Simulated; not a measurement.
H6OSi3 (SMILES O1[SiH2][SiH2][SiH2]1)

Input file:

```
basis:
  gaussian:
    orbitals: def2-TZVPD
crystal:
  periodic: [false, false, false]
  atoms:
    - {symbol: O, position_ang: [-0.776107, 0.217850, -0.708312]}
    - {symbol: Si, position_ang: [-1.359850, 1.517867, 0.219192]}
    - {symbol: Si, position_ang: [-1.176211, 0.174964, 2.166413]}
    - {symbol: Si, position_ang: [-0.460476, -1.110434, 0.305163]}
    - {symbol: H, position_ang: [-0.459289, 2.700751, 0.109911]}
    - {symbol: H, position_ang: [-2.728644, 1.915063, -0.217564]}
    - {symbol: H, position_ang: [-0.151167, 0.558998, 3.179812]}
    - {symbol: H, position_ang: [-2.438583, -0.234881, 2.847364]}
    - {symbol: H, position_ang: [0.977631, -1.498557, 0.247143]}
    - {symbol: H, position_ang: [-1.290804, -2.286998, -0.080037]}
output: {forces: true, orbitals: {seedname: orbitals}}
hamiltonian:
  xc: {name: PBE0}
```

Run with:

```sh
dft run input.yaml --threads 2 --pin off --max-ram 4350MiB --events-out events.jsonl --progress --plain --runs-dir runs
```

Geometry: B3LYP-D3(BJ)/def2-SVP.

All numbers below come from isolated molecule in a Gaussian basis; Kohn-Sham density functional theory, functional PBE0.

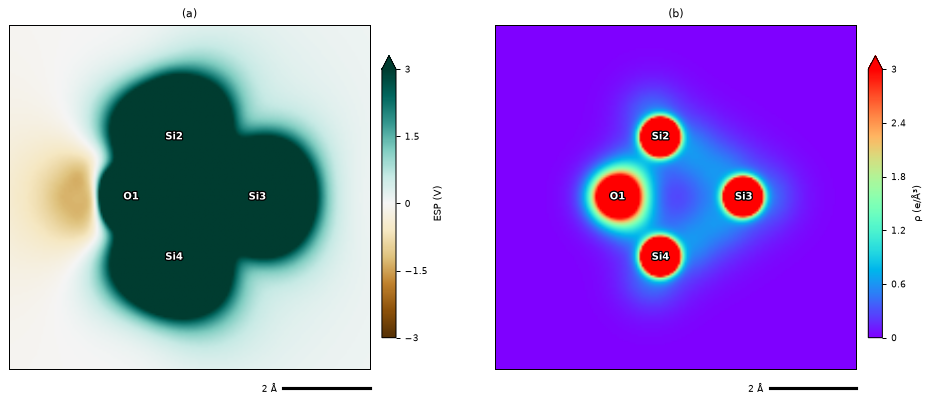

Figure 1. (a) electrostatic potential; (b) total electron density on the plane of atoms Si2, Si3 and Si4.

**What does the map show?**

The plane passes through O and Si nuclei.
Si–O (1.70 Å): the density is about 1.1 e/Å³ at the midpoint.
Si–Si (2.37 Å): ρ is about 0.59 e/Å³ halfway.
In this plane, outside the dense part of the molecule, the potential is most negative (−1.4 V) near O1.

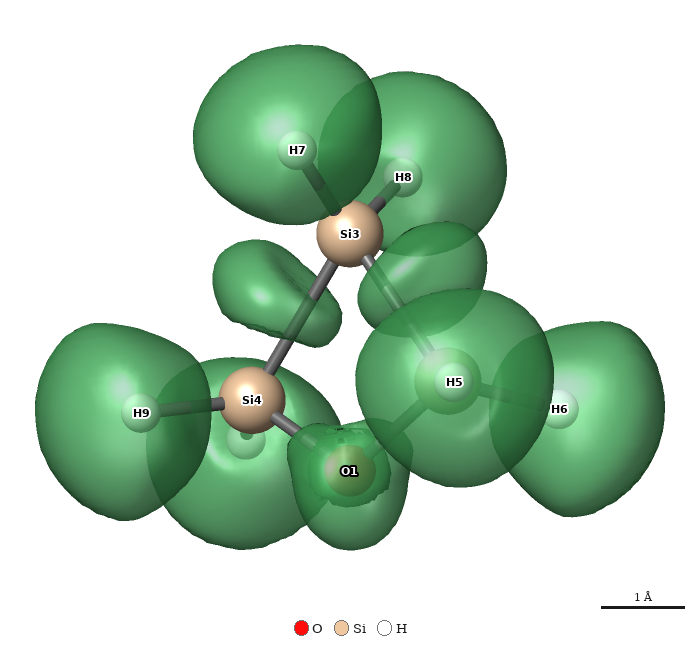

Figure 2. Isosurface of the electron localisation function at 0.8 (green), seen at a tilt. Core shells and regions of very low density are left out.

**Describe the localisation domains.**

The ELF exceeds this value in two regions between bonded Si–Si atoms (shared pairs), six regions around hydrogen nuclei and one region wrapped around O (its lone pairs, merged into a ring or cap). Profiles from the grid: Si–O (1.70 Å): the ELF peaks at about 0.85 between the atoms: a shared but strongly polarised pair. Si–Si (2.37 Å): the ELF peaks at about 0.95 between the atoms, as expected for a shared electron pair.

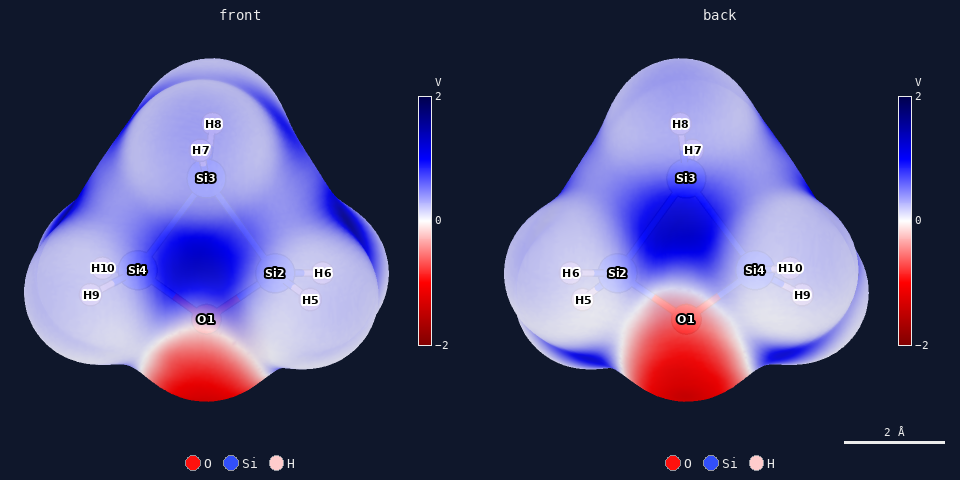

Figure 3. The molecular electrostatic potential painted on the density surface at 0.002 e/bohr³, seen from the front and from behind; red is negative and blue positive.

**Where is the surface potential most negative and most positive?**

The most negative region (about −1.2 V) lies over O1, the most positive (about +1.5 V) over Si2 and Si4. O1 is a likely acceptor of a hydrogen bond.

Run time: the run behind this (10 atoms in its input) needed 21 s of wall time on 2 threads of AMD EPYC (Zen 3). The host was shared, and the program was a development build.
